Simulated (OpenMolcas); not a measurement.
# SnS (SMILES [S][Sn]): levels of theory compared

Wanted: a comparison of 6 runs (HF/STO-3G, HF/def2-TZVP, B3LYP/def2-TZVP, M06-2X/def2-TZVP, M06-L/def2-TZVP, r2SCAN/def2-TZVP) of SnS. 

The calculation is run with OpenMolcas 26.06.

4 further runs of the same task are left out: 3 that didn't finish, 1 set aside as unsound or not needed.

## 1. The system as given

SnS: 2 atoms, total charge 0, spin state singlet. SMILES: `[S][Sn]`. The S1–Sn2 distance was set to 4.860 Å, away from the relaxed value.

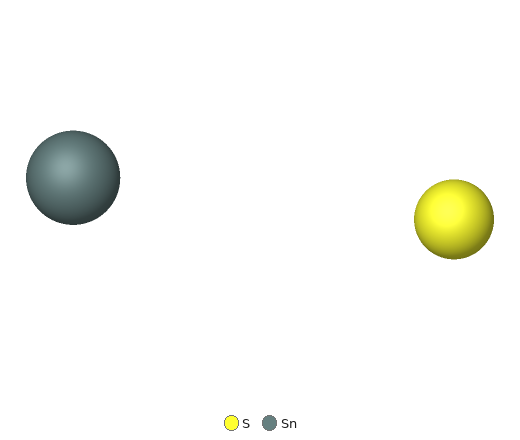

The structure, seen from a chosen angle (sulfur yellow, tin teal).

## 2. The energy at HF/STO-3G (run 1)

Contents of calc.inp:

```
* SSn Hartree-Fock
&GATEWAY
BasLib=$CurrDir
Coord
2
bohr
S      0.00000000     0.00000000    -5.00942585
Sn     0.00000000     0.00000000     4.17445414
Basis=STO-3G
Group=NoSym
&SEWARD
&SCF
Thresholds=1e-10 1e-07 1e-07 1e-05
PrOrbitals=1
```

The basis set STO-3G is read from a file made from the Basis Set Exchange's data (not shown).

Started as:

```
$ export MOLCAS_MEM=1860
$ pymolcas calc.inp > calc.log
```

Standard output:

```text
--- Start Module: gateway ---
[...]
--- Stop Module: gateway /rc=_RC_ALL_IS_WELL_ ---
--- Start Module: seward ---
[...]
      Basis functions           36
--- Stop Module: seward /rc=_RC_ALL_IS_WELL_ ---
--- Start Module: scf ---
[...]
       Convergence after  15 Iterations
[...]
::    Total SCF energy                              -6356.1676400695
[...]
      Total spin, S                                     0.0000000000
[...]
      Total electronic charge=   66.000000
      Total            charge=   -0.000000
[...]
      Dipole Moment (debye):
      Origin of the operator (angstrom)=    0.0000    0.0000    1.1859
                   X= -7.9108E-16               Y=  5.0321E-16               Z=  7.3612E-02           Total=  7.3612E-02
      Quadrupole Moment (debye*angstrom):
[...]
--- Stop Module: scf /rc=_RC_ALL_IS_WELL_ ---
[...]
```

Wall time 1.8 s (1 thread of Arm Neoverse V1, shared host); peak memory 0.37 GiB.

## 3. The energy at HF/def2-TZVP (core potential) (run 2)

Contents of struct.xyz:

```xyz
2

S      0.000000     0.000000    -2.650874
Sn     0.000000     0.000000     2.209026
```

Contents of mol.input:

```
>>> EXPORT MOLCAS_PRINT=2

&gateway
  baslib = $CurrDir
  coord = struct.xyz
  basis = def2-TZVP
  group = NoSym

&seward

&scf
  thresholds = 1e-10 1e-07 1e-07 1e-05
  prorbitals = 1
```

The basis set def2-TZVP is read from a file made from the Basis Set Exchange's data (not shown).

Started as:

```
$ export MOLCAS_MEM=1860
$ pymolcas mol.input > mol.log
```

Standard output:

```text
--- Start Module: gateway ---
[...]
--- Stop Module: gateway /rc=_RC_ALL_IS_WELL_ ---
--- Start Module: seward ---
[...]
      Basis functions           87
--- Stop Module: seward /rc=_RC_ALL_IS_WELL_ ---
[...]
--- Start Module: scf ---
[...]
       Convergence after  32 Iterations
[...]
::    Total SCF energy                               -610.7105748686
[...]
      Total spin, S                                     0.0000000000
[...]
      Total electronic charge=   38.000000
      Total            charge=   -0.000000
[...]
      Dipole Moment (debye):
      Origin of the operator (angstrom)=    0.0000    0.0000    1.1859
                   X= -5.6105E-14               Y= -1.5291E-14               Z=  2.0003E+00           Total=  2.0003E+00
      Quadrupole Moment (debye*angstrom):
[...]
--- Stop Module: scf /rc=_RC_ALL_IS_WELL_ ---
[...]
```

Run time: 6 s. Hardware: 1 thread of Arm Neoverse V1, shared host; peak memory 0.48 GiB.

## 4. A single-point energy at B3LYP/def2-TZVP (core potential) (run 3)

struct.xyz is that of step 3.

Contents of mol.inp:

```
* SSn Kohn-Sham DFT
>>> EXPORT MOLCAS_PRINT=2
&GATEWAY
BasLib=$CurrDir
Coord=struct.xyz
Basis=def2-TZVP
Group=NoSym
&SEWARD
GridInput
Grid=UltraFine
End of Grid
&SCF
KSDFT=B3LYP
Thresholds=1e-10 1e-07 1e-07 1e-05
PrOrbitals=1 2
```

The basis set def2-TZVP is read from a file made from the Basis Set Exchange's data (not shown).

Started as:

```
$ export MOLCAS_MEM=1860
$ pymolcas mol.inp > mol.log
```

Standard output:

```text
--- Start Module: gateway ---
[...]
--- Stop Module: gateway /rc=_RC_ALL_IS_WELL_ ---
--- Start Module: seward ---
[...]
      Basis functions           87
--- Stop Module: seward /rc=_RC_ALL_IS_WELL_ ---
[...]
--- Start Module: scf ---
[...]
       Convergence after  42 Iterations
[...]
::    Total KS-DFT energy                            -612.4012548385
[...]
      Total spin, S                                     0.0000000000
[...]
      Total electronic charge=   38.000000
      Total            charge=   -0.000000
[...]
      Dipole Moment (debye):
      Origin of the operator (angstrom)=    0.0000    0.0000    1.1859
                   X=  5.0025E-14               Y=  1.9542E-15               Z=  8.7363E+00           Total=  8.7363E+00
      Quadrupole Moment (debye*angstrom):
[...]
--- Stop Module: scf /rc=_RC_ALL_IS_WELL_ ---
[...]
```

Run time: 20 s. Hardware: 1 thread of Arm Neoverse V1, shared host; peak memory 0.48 GiB.

Runs 4 to 5 aren't shown in full; the table further down has their settings and results.

## 5. A single-point energy at r2SCAN/def2-TZVP (core potential) (run 6)

Contents of mol.inp:

```
* SSn Kohn-Sham DFT
>>> EXPORT MOLCAS_PRINT=2

&GATEWAY
 BasLib = $CurrDir
 Coord
 2
 bohr
 S      0.00000000     0.00000000    -5.00942585
 Sn     0.00000000     0.00000000     4.17445414
 Basis = def2-TZVP
 Group = NoSym

&SEWARD
 GridInput
 Grid=UltraFine
 End of Grid

&SCF
 KSDFT = 2
 1.0 MGGA_X_R2SCAN
 1.0 MGGA_C_R2SCAN
 Thresholds = 1e-10 1e-07 1e-07 1e-05
 PrOrbitals = 1 1
```

The basis set def2-TZVP is read from a file made from the Basis Set Exchange's data (not shown).

Started as:

```
$ export MOLCAS_MEM=1860
$ pymolcas mol.inp > mol.log
```

Standard output:

```text
--- Start Module: gateway ---
[...]
--- Stop Module: gateway /rc=_RC_ALL_IS_WELL_ ---
--- Start Module: seward ---
[...]
      Basis functions           87
--- Stop Module: seward /rc=_RC_ALL_IS_WELL_ ---
[...]
--- Start Module: scf ---
[...]
       Convergence after 241 Iterations
[...]
::    Total KS-DFT energy                            -612.3620958875
[...]
      Total spin, S                                     0.0000000000
[...]
      Total electronic charge=   38.000000
      Total            charge=   -0.000000
[...]
      Dipole Moment (debye):
      Origin of the operator (angstrom)=    0.0000    0.0000    1.1859
                   X= -5.3571E-14               Y=  7.9858E-14               Z=  8.2842E+00           Total=  8.2842E+00
      Quadrupole Moment (debye*angstrom):
[...]
--- Stop Module: scf /rc=_RC_ALL_IS_WELL_ ---
[...]
```

Wall time 2.2 min (1 thread of Arm Neoverse V1, shared host); peak memory 0.48 GiB.

## 6. All runs side by side

```tsv
run	level	integration grid	energy (Eh)	dipole moment (D)	HOMO energy (eV)	LUMO energy (eV)	wall time
1	HF/STO-3G	–	-6356.167640	0.07	-1.57	4.56	1.8 s
2	HF/def2-TZVP (core potential)	–	-610.710575	2.00	-6.28	-1.25	6 s
3	B3LYP/def2-TZVP (core potential)	UltraFine	-612.401255	8.74	-5.36	-4.71	20 s
4	M06-2X/def2-TZVP (core potential)	UltraFine	-612.208709	6.51	-5.97	-3.50	16 s
5	M06-L/def2-TZVP (core potential)	UltraFine	-612.472356	8.76	-4.98	-4.91	27 s
6	r2SCAN/def2-TZVP (core potential)	UltraFine	-612.362096	8.28	-5.10	-5.02	2.2 min
```

## 7. Summary of results

| quantity | value |
| --- | --- |
| run 6: total energy | -612.36210 Eh |
| run 6: dipole moment | 8.28 D |
| run 6: HOMO energy | -5.10 eV |
| run 6: LUMO energy | -5.02 eV |
| run 6: HOMO–LUMO gap | 0.08 eV |

The dipole moment (its size) runs from 0.07 D (HF/STO-3G) to 8.76 D (M06-L/def2-TZVP). The two ends differ in method and basis and core potential. So wide a spread suggests that the runs ended on unlike SCF solutions, not only an effect of the method. The HOMO–LUMO gap runs from 0.08 eV (M06-L/def2-TZVP) to 6.13 eV (HF/STO-3G). Totals of different functionals can't be ranked against each other. Some runs of one species differ in core potentials or relativity; totals across that change don't compare. In run 1 the basis is minimal, so the values are rough. In runs 1, 2, 3, 4, 5, 6 a closed-shell determinant meets a far-stretched bond, which it describes badly. In run 1 relativity is left out where basis or elements ask for it. All runs together took 3.4 min, the longest 2.2 min.
